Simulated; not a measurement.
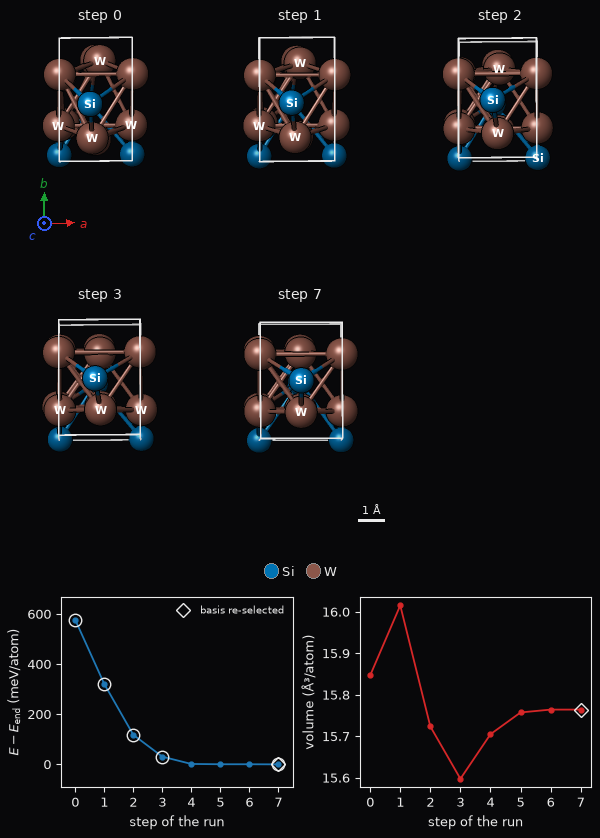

Frames of a relaxation of solid SiW4 (a generated structure, set up in P1) (coarse preliminary run), marked on the history of the run. A ball-and-stick model of the cell of the calculation, seen along the c axis.

Theory: DFT PBE, scalar-relativistic, plane waves, PAW.

Input
```yaml
crystal:
  lattice:
    - [1.3973792775, -2.448697215, 0.0160482328]
    - [-4.115478156, -2.4044377301, -0.0476938301]
    - [-0.132441795, 0.000540864, -11.7946504143]
  atoms:
    - { symbol: Si, position: [0.4233365928, 0.4632738282, 0.0027706123] }
    - { symbol: Si, position: [1.0008199214, 1.0525497889, 1.0103068046] }
    - { symbol: W, position: [0.504012637, 0.8164288221, 0.1982563959] }
    - { symbol: W, position: [0.0586332461, 0.3050793918, 0.1804939324] }
    - { symbol: W, position: [0.556258463, 0.8128858174, 0.587562377] }
    - { symbol: W, position: [-0.0101814082, 0.2898280896, 0.586643744] }
    - { symbol: W, position: [0.0062605978, 0.7041798945, 0.7989660471] }
    - { symbol: W, position: [0.4536261904, 0.1860798604, 0.8244340492] }
    - { symbol: W, position: [0.0161126719, 0.6946906038, 0.3973071539] }
    - { symbol: W, position: [0.4911210879, 0.1750039034, 0.4132588836] }
basis:
  ecutwfc: 420
kpoints:
  mp_grid: { grid: [8, 4, 2] }
hamiltonian:
  xc: pbe
scf:
  occupations: { method: gaussian, width: 0.2 }
  lower_state_search: "off"
output:
  forces: true
  stress: true
  eigenvalues: true
relax:
  adjacent_minimum: "off"
  f_tol: 0.025
  max_steps: 60
  cell: { stress_tol: 0.25 }
```

Command:
```bash
dft run input.yaml --threads 1 --pin off --max-ram 2560MiB --backend cpu --events-out ev --progress --plain --runs-dir out
```

Q: Describe the path.

A: Over 6 accepted moves (7 points after the start) the energy falls by 577 meV per atom. The largest force component goes from 4 to 0.013 eV/Å. The pressure goes from 9.73 to 0.08 GPa. At 1 point the geometry stayed and the basis and grid were re-selected for the new cell (energy shift of 0.4 meV per atom at most each time). W10 moves most relative to the cell: 0.40 Å roughly along [0 3 −1]. Largest moves by element: W 0.40 Å, Si 0.30 Å. The volume changes by −0.5 %, with a 2.819 → 3.167 Å (+12.3 %), b 4.767 → 4.485 Å (−5.9 %), c 11.795 → 11.106 Å (−5.8 %), α 88.9° → 88.1°, β 90.6° → 90.0°, γ 89.4° → 90.0°. Some distances before and after: W5–W8 4.065 → 3.170 Å, W3–W10 3.934 → 3.170 Å, W4–W9 3.839 → 3.170 Å, W5–W10 3.709 → 3.170 Å. The space group (tolerance 0.01 Å) goes from P1 (No. 1) to C2/m (No. 12). The run took 6.2 min on 1 thread of Arm Neoverse V1, on a shared host, peak memory 0.56 GiB. Energy changes below include the shifts from bases selected anew. From step 0 to 1: W atoms move most (0.19 Å), volume +1.1 %, energy −256 meV per atom. From step 1 to 2: W5 moves most (0.19 Å), volume −1.8 %, energy −203 meV per atom. From step 2 to 3: W9 moves most (0.19 Å), volume −0.8 %, energy −87.1 meV per atom. From step 3 to 7: Si1 moves most (0.17 Å), volume +1.1 %, energy −30.7 meV per atom.
